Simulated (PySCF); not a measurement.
## Electronic structure of C$_{4}$H$_{7}$NOSi (SMILES Cc1cnoc1[SiH3]) in real space

Input

```
{"job": {"kind": "nmr", "xc": "PBE0", "basis": "pcSseg-1"}, "charge": 0, "multiplicity": 1}
C     -1.208463    -1.319900     0.201695
C     -0.769583     0.090050     0.043729
C     -1.585708     1.246843     0.023849
N     -0.868771     2.325865    -0.120500
O      0.421502     1.934323    -0.199264
C      0.501854     0.592890    -0.103600
Si     2.225379    -0.147491    -0.168822
H     -1.416145    -1.535515     1.249932
H     -2.120060    -1.496634    -0.366102
H     -0.434000    -2.000059    -0.142480
H     -2.652127     1.312652     0.106970
H      3.000257     0.599675    -1.154612
H      2.084920    -1.552338    -0.557873
H      2.820267    -0.050834     1.164913
```

Run with:

```sh
OMP_NUM_THREADS=1 python probes_run.py task.json out
```

Geometry: GFN2-xTB.

The calculation used PBE0/pcSseg-1, SCF density, gas phase, non-relativistic (PySCF).

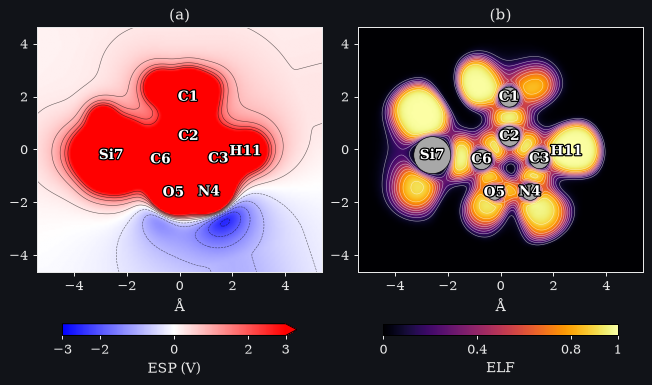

Figure 1. (a) molecular electrostatic potential; (b) ELF on the plane of atoms C3, N4 and O5. Grey discs cover the atomic cores in the ELF map.

Q: Describe what can be read from this map.

A: The section cuts through C, N, O, Si and H sites.
C–N (1.30 Å): the ELF peaks at about 0.90 between the atoms; localised, covalent bonding.
C–O (1.35 Å): the ELF peaks at about 0.90 between the atoms; a polar covalent bond.
N–O (1.35 Å): the ELF peaks at about 0.85 between the atoms (a covalent bond).
C–C (1.38 Å): the ELF peaks at about 0.95 between the atoms; localised, covalent bonding.
C–Si (1.88 Å): the ELF peaks at about 1 between the atoms (a covalent bond).
The ELF also peaks beside N4 and O5, away from the bonds: lone-pair regions.
In this plane, outside the dense part of the molecule, the potential is most negative (−2.5 V) near N4.

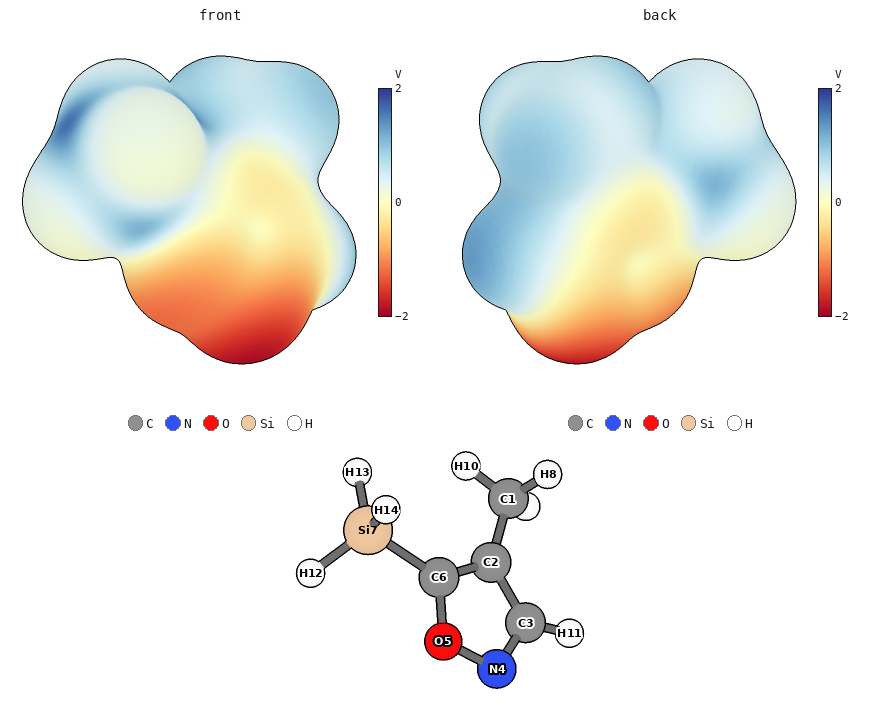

Figure 2. The molecular electrostatic potential painted on the density surface at 0.002 e/bohr³, seen from the front and from behind; red is negative and blue positive. The bare structure is drawn below in the same view.

Q: Describe the electrostatic potential map.

A: The most negative region (about −1.9 V) lies over N4, the most positive (about +1.4 V) over Si7. N4 is a likely acceptor of a hydrogen bond.

Q: How polar is the molecule by this calculation?

A: Its dipole moment is 3.31 D.

Run time: the PBE0/pcSseg-1 NMR shielding run behind this (14 atoms in its input) needed 43 s (wall time) on one thread of Arm Neoverse N1, with a peak memory of 0.73 GiB. The host was shared, so the time is rough.
